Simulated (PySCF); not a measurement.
## Frequency calculation, with input and output: CHGaO₂

System: CHGaO₂.
Method: PBE0-D3(BJ)/def2-TZVPD harmonic vibrations by differences of gradients, gas phase (PySCF 2.14.0).

The geometry comes from this level: PBE0-D3(BJ)/def2-TZVPD.

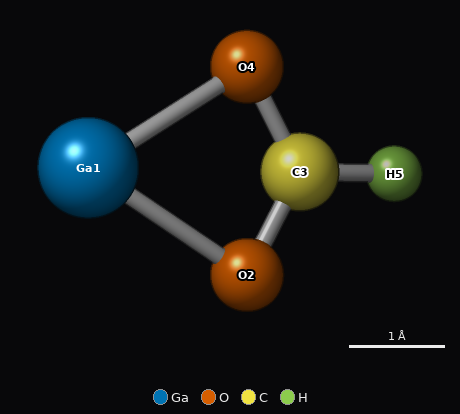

**Figure 1.** The structure (ball-and-stick view, seen at a tilt; atoms are numbered from 1 in the order of the input). Sticks mark near contacts.

Input file
```
{"job": {"kind": "irdft", "xc": "PBE0", "basis": "def2-TZVPD", "disp": "d3bj", "grid": 3}, "charge": 0, "multiplicity": 1, "parts": [{"atoms": "0-0", "charge": 1, "multiplicity": 1}, {"atoms": "1-4", "charge": -1, "multiplicity": 1}]}
Ga     0.516187     0.326548     0.822884
O      2.276755     0.898103    -0.273788
C      1.791736     2.052012    -0.391030
O      0.671654     2.345323     0.098228
H      2.361170     2.822668    -0.934025
```

The first line tells a small driver script what to run in PySCF; the rest is the geometry in Å.

Hardware: 1 CPU thread, shared host.

Launched with:
```bash
OMP_NUM_THREADS=1 python <driver script> task.json out
```

The program's output
```
coarse grid: 25432 points
cycle   1  E = -2113.4901318486  dE =  1.206e-01  |g| = 1.144e+00  |ddm| = 1.874e+00
cycle   2  E = -2113.1029743177  dE =  3.872e-01  |g| = 1.891e+00  |ddm| = 1.799e+00
cycle   3  E = -2113.6869127957  dE = -5.839e-01  |g| = 1.236e-01  |ddm| = 1.083e+00
cycle   4  E = -2113.6885162426  dE = -1.603e-03  |g| = 6.684e-02  |ddm| = 1.364e-01
cycle   5  E = -2113.6889468212  dE = -4.306e-04  |g| = 6.582e-03  |ddm| = 4.307e-02
cycle   6  E = -2113.6889533195  dE = -6.498e-06  |g| = 2.270e-03  |ddm| = 7.458e-03
final grid: 73000 points
cycle   7  E = -2113.6889599059  dE =  1.749e-06  |g| = 3.910e-03  |ddm| = 4.417e-03
cycle   8  E = -2113.6889504567  dE =  9.449e-06  |g| = 8.201e-03  |ddm| = 6.093e-03
cycle   9  E = -2113.6889626167  dE = -1.216e-05  |g| = 9.057e-04  |ddm| = 4.268e-03
cycle  10  E = -2113.6889627762  dE = -1.595e-07  |g| = 1.233e-04  |ddm| = 5.167e-04
cycle  11  E = -2113.6889627790  dE = -2.755e-09  |g| = 1.125e-05  |ddm| = 7.824e-05
cycle  12  E = -2113.6889627790  dE = -2.274e-11  |g| = 2.845e-06  |ddm| = 1.158e-05
```

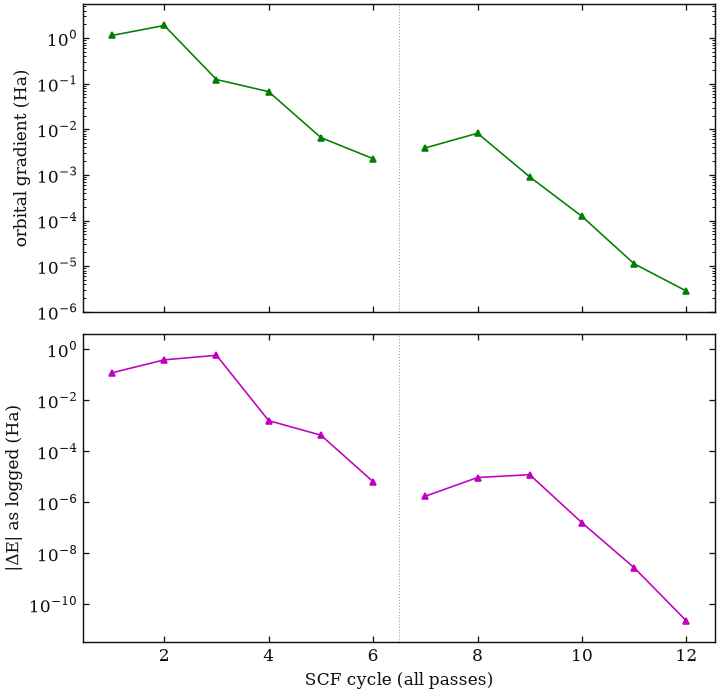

**Figure 2.** Convergence of the self-consistent field: orbital gradient and size of the energy change against the SCF cycle. The dotted line marks the change from a coarse to the final integration grid. The first 6 cycles use a coarse grid, the final grid takes over at cycle 7, and the field converges after 12 cycles in all.

```
converged SCF energy = -2113.6889627790

mode    cm-1     km/mol
  1     161.9     21.96
  2     206.7      8.09
  3     318.6     98.48
  4     824.2     77.55
  5    1084.6      0.14
  6    1335.8     48.13
  7    1420.1    119.52
  8    1611.4    234.97
  9    3030.8    103.44
```

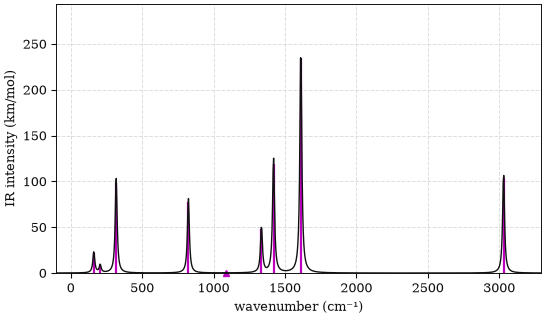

**Figure 3.** Harmonic infrared spectrum, unscaled: sticks (degenerate modes added up, dark ones marked on the axis) with a Lorentzian envelope of 16 cm⁻¹ full width, scaled to the tallest stick. 9 modes from 162 to 3031 cm⁻¹, none imaginary. The strongest line is at 1611 cm⁻¹ (235 km/mol). All modes, in cm⁻¹ (km/mol): 162 (22), 207 (8.1), 319 (98), 824 (78), 1085 (0.1), 1336 (48), 1420 (120), 1611 (235), 3031 (103).

Results in brief

```tsv
quantity	value
outcome	converged
total energy	−2113.688963 hartree
wall time	11 min
peak memory	0.86 GiB
```

Hardware: one thread of Arm Neoverse N1. The machine was shared with other jobs.
